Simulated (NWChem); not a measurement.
# Single-point calculation of Si3H6SO

System: Si3H6SO.
Method: PBE0/def2-SVP, RKS (NWChem 7.3.0).

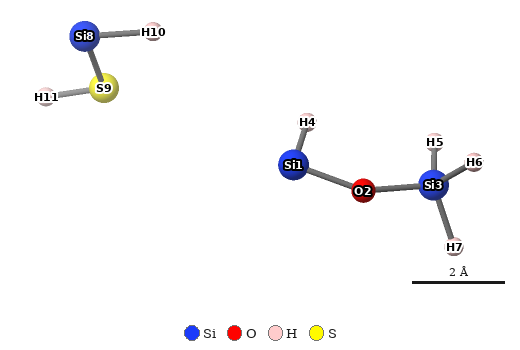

Figure 1. The input geometry (ball-and-stick view, seen at a tilt; atoms are numbered from 1 in the order of the input).

**Summary**

- outcome: converged
- total energy: −1344.430867 hartree
- hardware: 1 thread of Intel Xeon (Granite Rapids), 128 GiB of memory available, shared host
- wall time: 22 s
- peak memory: 0.12 GiB

**The input**
```
echo
start test
title "H6OSSi3"
memory stack 880 mb heap 220 mb global 1100 mb

geometry noautosym nocenter noautoz
 Si      -1.700660      -1.463170      -0.223660
 O       -0.377760      -0.795670       0.491640
 Si       0.722840       0.424530       0.322940
 H       -1.788060      -0.500170      -1.433960
 H        0.437840       1.192030      -0.916860
 H        0.626340       1.313530       1.506240
 H        2.079440      -0.171070       0.253640
 Si      -6.266430      -2.619250      -3.080040
 S       -4.677280      -2.972710      -4.430690
 H       -5.443590      -1.510080      -2.433310
 H       -5.253690      -3.974130      -5.120700
end

basis "ao basis" spherical bse
 * library def2-SVP
end

dft
 xc pbe0
 grid fine
 convergence energy 1e-08
 iterations 100
 mulliken
 print low
end

task dft energy
```

Run as:
```bash
nwchem test.nw > test.out
```

**Output**
```
============================== echo of input deck ==============================
echo
start test
title "H6OSSi3"
memory stack 880 mb heap 220 mb global 1100 mb

geometry noautosym nocenter noautoz
 Si      -1.700660      -1.463170      -0.223660
 O       -0.377760      -0.795670       0.491640
 Si       0.722840       0.424530       0.322940
 H       -1.788060      -0.500170      -1.433960
 H        0.437840       1.192030      -0.916860
 H        0.626340       1.313530       1.506240
 H        2.079440      -0.171070       0.253640
 Si      -6.266430      -2.619250      -3.080040
 S       -4.677280      -2.972710      -4.430690
 H       -5.443590      -1.510080      -2.433310
 H       -5.253690      -3.974130      -5.120700
end

basis "ao basis" spherical bse
 * library def2-SVP
end

dft
 xc pbe0
 grid fine
 convergence energy 1e-08
 iterations 100
 mulliken
 print low
end

task dft energy
================================================================================

             Northwest Computational Chemistry Package (NWChem) 7.3.0
             --------------------------------------------------------

           Job information
           ---------------

    nwchem branch   = 7.3.0
    use scalapack   = T
    input           = test.nw
    prefix          = test.
    data base       = ./test.db
    status          = startup
    nproc           =        1

           Memory information
           ------------------

    heap     =     28835836 doubles =      220.0 Mbytes
    stack    =    115343361 doubles =      880.0 Mbytes
    global   =    144179200 doubles =     1100.0 Mbytes (distinct from heap & stack)
    total    =    288358397 doubles =     2200.0 Mbytes
    verify   = yes
    hardfail = no

           Directory information
           ---------------------

  0 permanent = .
  0 scratch   = .

                                NWChem Input Module
                                -------------------

                                      H6OSSi3
                                      -------

 Scaling coordinates for geometry "geometry" by  1.889725989
 (inverse scale =  0.529177249)

                             Geometry "geometry" -> ""
                             -------------------------

 Output coordinates in angstroms (scale by  1.889725989 to convert to a.u.)

  No.       Tag          Charge          X              Y              Z
 ---- ---------------- ---------- -------------- -------------- --------------
    1 Si                  14.0000    -1.70066000    -1.46317000    -0.22366000
    2 O                    8.0000    -0.37776000    -0.79567000     0.49164000
    3 Si                  14.0000     0.72284000     0.42453000     0.32294000
    4 H                    1.0000    -1.78806000    -0.50017000    -1.43396000
    5 H                    1.0000     0.43784000     1.19203000    -0.91686000
    6 H                    1.0000     0.62634000     1.31353000     1.50624000
    7 H                    1.0000     2.07944000    -0.17107000     0.25364000
    8 Si                  14.0000    -6.26643000    -2.61925000    -3.08004000
    9 S                   16.0000    -4.67728000    -2.97271000    -4.43069000
   10 H                    1.0000    -5.44359000    -1.51008000    -2.43331000
   11 H                    1.0000    -5.25369000    -3.97413000    -5.12070000

      Atomic Mass
      -----------

      Si                27.976930
      O                 15.994910
      H                  1.007825
      S                 31.972070

 Effective nuclear repulsion energy (a.u.)     315.8998530928

            Nuclear Dipole moment (a.u.)
            ----------------------------
        X                 Y               Z
 ---------------- ---------------- ----------------
  -356.4397002262  -205.5815328524  -220.7833201840

            XYZ format geometry
            -------------------
    11
 geometry
 Si                   -1.70066000    -1.46317000    -0.22366000
 O                    -0.37776000    -0.79567000     0.49164000
 Si                    0.72284000     0.42453000     0.32294000
 H                    -1.78806000    -0.50017000    -1.43396000
 H                     0.43784000     1.19203000    -0.91686000
 H                     0.62634000     1.31353000     1.50624000
 H                     2.07944000    -0.17107000     0.25364000
 Si                   -6.26643000    -2.61925000    -3.08004000
 S                    -4.67728000    -2.97271000    -4.43069000
 H                    -5.44359000    -1.51008000    -2.43331000
 H                    -5.25369000    -3.97413000    -5.12070000

 ==============================================================================
                                internuclear distances
 ------------------------------------------------------------------------------
       center one      |      center two      | atomic units |  angstroms
 ------------------------------------------------------------------------------
    2 O                |   1 Si               |     3.10932  |     1.64538
    3 Si               |   2 O                |     3.12158  |     1.65187
    4 H                |   1 Si               |     2.92745  |     1.54914
    5 H                |   3 Si               |     2.80762  |     1.48573
    6 H                |   3 Si               |     2.80281  |     1.48318
    7 H                |   3 Si               |     2.80286  |     1.48321
    9 S                |   8 Si               |     3.99738  |     2.11532
   10 H                |   8 Si               |     2.88181  |     1.52499
   11 H                |   9 S                |     2.54321  |     1.34581
 ------------------------------------------------------------------------------
                         number of included internuclear distances:          9
 ==============================================================================

 ==============================================================================
                                 internuclear angles
 ------------------------------------------------------------------------------
        center 1       |       center 2       |       center 3       |  degrees
 ------------------------------------------------------------------------------
    2 O                |   1 Si               |   4 H                |    97.63
    1 Si               |   2 O                |   3 Si               |   142.28
    2 O                |   3 Si               |   5 H                |   109.82
    2 O                |   3 Si               |   6 H                |   108.54
    2 O                |   3 Si               |   7 H                |   108.51
    5 H                |   3 Si               |   6 H                |   110.10
    5 H                |   3 Si               |   7 H                |   110.11
    6 H                |   3 Si               |   7 H                |   109.72
    9 S                |   8 Si               |  10 H                |    89.25
    8 Si               |   9 S                |  11 H                |    97.47
 ------------------------------------------------------------------------------
                            number of included internuclear angles:         10
 ==============================================================================

 Summary of "ao basis" -> "" (spherical)
 ------------------------------------------------------------------------------
       Tag                 Description            Shells   Functions and Types
 ---------------- ------------------------------  ------  ---------------------
 *                          def2-SVP                  on all atoms

                                 NWChem DFT Module
                                 -----------------

                                      H6OSSi3

                      Basis "ao basis" -> "ao basis" (spherical)
                      -----
  [basis functions not shown]

 Summary of "ao basis" -> "ao basis" (spherical)
 ------------------------------------------------------------------------------
       Tag                 Description            Shells   Functions and Types
 ---------------- ------------------------------  ------  ---------------------
 Si                         def2-SVP                 8       18   4s3p1d
 O                          def2-SVP                 6       14   3s2p1d
 H                          def2-SVP                 3        5   2s1p
 S                          def2-SVP                 8       18   4s3p1d

  Caching 1-el integrals
   Time after variat. SCF:      0.4

     ---------------------------------------------
      Total Density - Mulliken Population Analysis
     ---------------------------------------------

    Atom       Charge   Shell Charges
 -----------   ------   -------------------------------------------------------
    1 Si  14    13.30   2.00  1.99  1.20  0.63  5.93  0.72  0.70  0.13
    2 O    8     8.93   1.99  1.11  0.65  3.13  2.03  0.00
    3 Si  14    13.25   2.00  1.99  0.96  0.25  5.94  1.04  0.88  0.19
    4 H    1     1.23   0.74  0.48  0.01
    5 H    1     1.09   0.70  0.38  0.01
    6 H    1     1.10   0.71  0.38  0.01
    7 H    1     1.10   0.71  0.38  0.01
    8 Si  14    13.58   2.00  1.99  1.24  0.60  5.93  0.78  0.94  0.10
    9 S   16    16.43   2.00  1.99  1.20  0.64  5.94  1.80  2.82  0.04
   10 H    1     1.18   0.73  0.44  0.01
   11 H    1     0.81   0.59  0.19  0.03
   Time prior to 1st pass:      0.4

           Memory utilization after 1st SCF pass:
           Heap Space remaining (MW):        0.00                1292
          Stack Space remaining (MW):      115.34           115342468

   convergence    iter        energy       DeltaE   RMS-Dens  Diis-err    time
 ---------------- ----- ----------------- --------- --------- ---------  ------
 d= 0,ls=0.0,diis     1  -1344.3486006405 -1.66D+03  1.07D-02  6.52D-01     2.4
 d= 0,ls=0.0,diis     2  -1344.2732242975  7.54D-02  6.21D-03  1.48D+00     4.6
 d= 0,ls=0.0,diis     3  -1344.4262802839 -1.53D-01  1.61D-03  4.08D-02     6.2
 d= 0,ls=0.0,diis     4  -1344.4302266565 -3.95D-03  6.47D-04  3.54D-03     7.5
 d= 0,ls=0.0,diis     5  -1344.4308009049 -5.74D-04  1.94D-04  3.72D-04    10.0
  Resetting Diis
 d= 0,ls=0.0,diis     6  -1344.4308642967 -6.34D-05  4.24D-05  1.46D-05    12.5
 d= 0,ls=0.0,diis     7  -1344.4308670533 -2.76D-06  1.71D-05  7.05D-07    15.1
 d= 0,ls=0.0,diis     8  -1344.4308670677 -1.44D-08  8.40D-06  6.54D-07    17.7
 d= 0,ls=0.0,diis     9  -1344.4308672020 -1.34D-07  1.53D-06  2.40D-08    19.3
 d= 0,ls=0.0,diis    10  -1344.4308672063 -4.23D-09  2.41D-07  6.00D-10    21.2

         Total DFT energy =    -1344.430867206271
      One electron energy =    -2489.548156908701
           Coulomb energy =      927.817883422019
    Exchange-Corr. energy =      -98.600446812370
 Nuclear repulsion energy =      315.899853092781

 Numeric. integr. density =       72.000001186765

     Total iterative time =     20.8s

     ---------------------------------------------
      Total Density - Mulliken Population Analysis
     ---------------------------------------------

    Atom       Charge   Shell Charges
 -----------   ------   -------------------------------------------------------
    1 Si  14    13.60   2.00  1.99  1.26  0.54  5.92  0.95  0.75  0.19
    2 O    8     8.56   1.99  1.07  0.68  2.89  1.92  0.01
    3 Si  14    13.42   2.00  1.98  1.02  0.15  5.93  1.27  0.80  0.27
    4 H    1     1.16   0.73  0.41  0.01
    5 H    1     1.09   0.74  0.34  0.01
    6 H    1     1.09   0.74  0.34  0.01
    7 H    1     1.09   0.74  0.34  0.01
    8 Si  14    13.81   2.00  1.99  1.29  0.53  5.92  1.00  0.95  0.13
    9 S   16    16.21   2.00  1.99  1.25  0.62  5.93  1.81  2.56  0.05
   10 H    1     1.09   0.72  0.36  0.01
   11 H    1     0.90   0.71  0.16  0.03

     -------------------------------------------
      Total Density - Lowdin Population Analysis
     -------------------------------------------

    Atom       Charge   Shell Charges
 -----------   ------   -------------------------------------------------------
    1 Si  14    13.71   2.00  1.96  0.94  0.66  5.80  1.06  1.00  0.30
    2 O    8     8.32   1.97  0.91  0.60  2.75  2.09  0.01
    3 Si  14    13.52   2.00  1.93  0.65  0.34  5.82  1.28  1.08  0.43
    4 H    1     1.15   0.66  0.47  0.03
    5 H    1     1.10   0.65  0.43  0.02
    6 H    1     1.10   0.65  0.43  0.02
    7 H    1     1.10   0.65  0.43  0.02
    8 Si  14    13.94   2.00  1.96  1.00  0.66  5.80  1.09  1.23  0.19
    9 S   16    15.93   2.00  1.95  0.99  0.68  5.81  1.88  2.56  0.07
   10 H    1     1.11   0.65  0.44  0.03
   11 H    1     1.01   0.62  0.31  0.08

 Task  times  cpu:       21.2s     wall:       21.2s
 Total times  cpu:       21.2s     wall:       21.2s
```

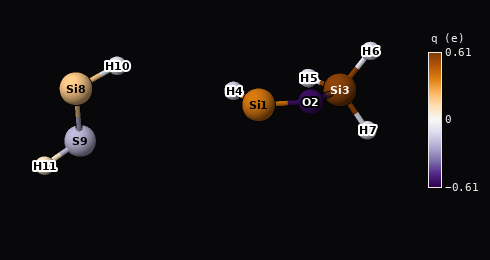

Figure 2. Mulliken charges, as the colour of each atom (ball-and-stick view, seen at a tilt; atoms are numbered from 1 in the order of the input). By element: Si +0.19 to +0.58, O −0.56, H −0.16 to +0.10 and S −0.21 e.
